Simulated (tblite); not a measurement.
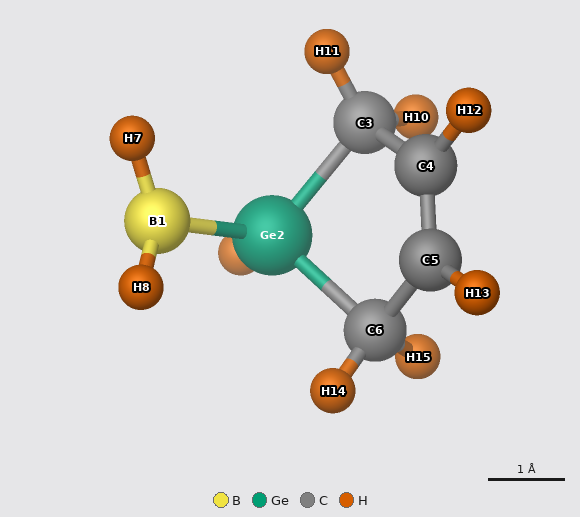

Starting structure of C4H9BGe. The picture is a ball-and-stick view, seen face on.

Computed with tblite, GFN2-xTB geometry optimisation, gas phase.

```xyz
15

B     2.3428    0.0381    0.2929
Ge    0.7292   -0.1420   -0.8926
C    -0.5056   -1.4203   -0.0923
C    -1.2170   -0.4883    0.7981
C    -1.2380    0.7662    0.5863
C    -0.5572    1.3201   -0.6025
H     2.6721   -0.9190    0.8898
H     2.6346    1.1114    0.7097
H     1.0390   -0.4135   -2.3447
H    -1.2469   -1.7495   -0.8562
H    -0.0074   -2.2532    0.4073
H    -1.7463   -0.9308    1.7162
H    -1.7824    1.4799    1.2834
H     0.0581    2.2218   -0.4163
H    -1.1795    1.3872   -1.5011
```

### Where does the relaxation end?

After 164 geometry steps the energy has fallen by 14.8 kcal/mol. The atom that moves furthest after the best rigid fit is H7 (1.94 Å). Largest moves by element: H 1.94 Å, C 0.46 Å, B 0.45 Å, Ge 0.19 Å. Near-neighbour distances that change, for instance: C4–H12 1.148 → 1.082 Å, Ge2–C3 1.949 → 2.005 Å, C5–H13 1.137 → 1.082 Å, C4–C5 1.272 → 1.320 Å. Among the angles between lasting bonds that change: B1–Ge2–C3 109.0° → 116.4°, C3–Ge2–H9 114.0° → 106.9°, H14–C6–H15 113.8° → 106.8°. Among other motions, torsion angles change about Ge2–C3 by about 45°, Ge2–C6 by about 40°, C3–C4 by about 30°. Cost: 0.97 s on 1 thread of Arm Neoverse V1, on a shared host.

The structure at the end:

```xyz
15

B     2.6578   -0.0501   -0.0094
Ge    0.7892   -0.1843   -0.7210
C    -0.4671   -1.3774    0.2881
C    -1.6347   -0.5012    0.6174
C    -1.6099    0.7836    0.3146
C    -0.4144    1.3773   -0.3630
H     3.5940   -0.2330   -0.6777
H     2.8214    0.2189    1.1138
H     0.6370   -0.5270   -2.1920
H    -0.7889   -2.2460   -0.2879
H    -0.0196   -1.7588    1.2088
H    -2.4807   -0.9572    1.1145
H    -2.4349    1.4430    0.5492
H     0.0569    2.1135    0.2921
H    -0.7106    1.9068   -1.2694
```

The end point in the same view:

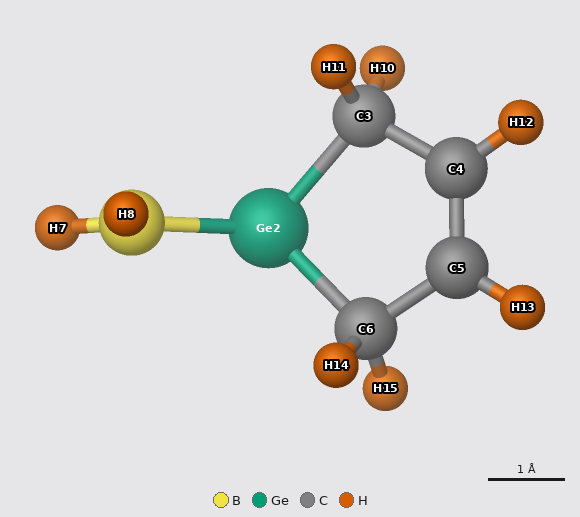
